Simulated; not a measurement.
# 1T-SbTeI monolayer: dipole of the cell against applied field, fitted and tested on a withheld row

System: 1T-SbTeI monolayer, 1 I, 1 Sb and 1 Te in the cell. Cell as run: a = 4.241, b = 4.241, c = 21.746 Å, angles 90.0, 90.0, 120.0°, 3 atoms. From the study “1T-SbTeI monolayer in a perpendicular field”.

Method: plane-wave DFT, PBE-D3(BJ), built-in PAW (set soft_1); response to a field along the normal, atoms held; PAW set soft_1. The program's warnings: xc potential rough in thin density. Semilocal functionals give gaps that are too small, and excitons are not included. The field series itself is without spin-orbit coupling.

Results; the value marked ? is withheld:

| applied field (V/Å) | dipole of the cell (e·Å) |
| --- | --- |
| -0.3 | -0.1190 |
| -0.1 | -0.0134 |
| 0 | 0.0393 |
| 0.1 | ? |
| 0.5 | 0.3025 |

**Question.** What dipole of the cell should the row at applied field = 0.1 V/Å hold? Fit a suitable law to the other rows.

**Law.** In a weak field the induced dipole is proportional to the field, so the points should lie on a straight line whose intercept is the permanent dipole. In symbols, p = c0 + c1 F, with dipole of the cell in e·Å.

**Fit.** Least squares on 4 rows: the means are 0.025 for F and 0.05235 for the value; the sums about the means are Sxx = 0.3475 and Sxy = 0.183055. So c1 = Sxy/Sxx = 0.526777 and c0 = 0.05235 − c1 × 0.025 = 0.039181.

```
applied field (V/Å)  computed       fit  computed − fit
               -0.3   -0.1190  -0.11885        -0.00015
               -0.1   -0.0134  -0.01350         0.00010
                  0    0.0393   0.03918         0.00012
                0.5    0.3025   0.30257        -0.00007
```

The slope, 0.527 e Å²/V, is the response of the cell; times 14.40 eV Å it is a polarisability volume α of 7.59 Å³. Over the cell's area of 15.57 Å², 4πα/A = 6.12 Å, which in a slab model is d (1 − 1/ε).

**Prediction.** At applied field = 0.1 V/Å the law predicts 0.09186 e·Å. The computed value is 0.0920 e·Å, 0.00014 above the prediction (0.2 % of it). The row lies between fitted rows, so this is an interpolation. The miss is 1.3 times the rms residual of the fit, 0.00011.

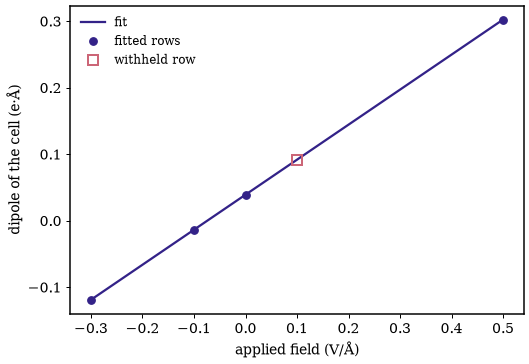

The rows, the fitted law and the withheld row.

Wall times in the study that this comes from, which may hold more runs than are used here (PBE-D3(BJ), SbTeI, 3 atoms, k-mesh 12×12×1, cutoff 420 eV), all on 4 threads of Intel Xeon Platinum 8259CL at 2.50GHz (Skylake/Cascade Lake), shared host:

| run | runs | wall time |
| --- | --- | --- |
| SCF, bands and DOS | 2 | 24 to 29 s each |
| SCF and bands | 3 | 15 to 17 s each |

[Logs are printed without paths, hosts, clocks, repeated set-up lines and the standing remarks that a program may print on its own settings, such as how far it seeks lower states.]

[Hosts, paths, dates, database ids (printed as entryN), source tags and the programs' standing remarks are cut or masked in the printed files.]

[Maps of the electrostatic potential energy from the program leave out the sawtooth potential of an applied field or a dipole correction, so their vacuum need not be flat; planar profiles and work functions include it.]
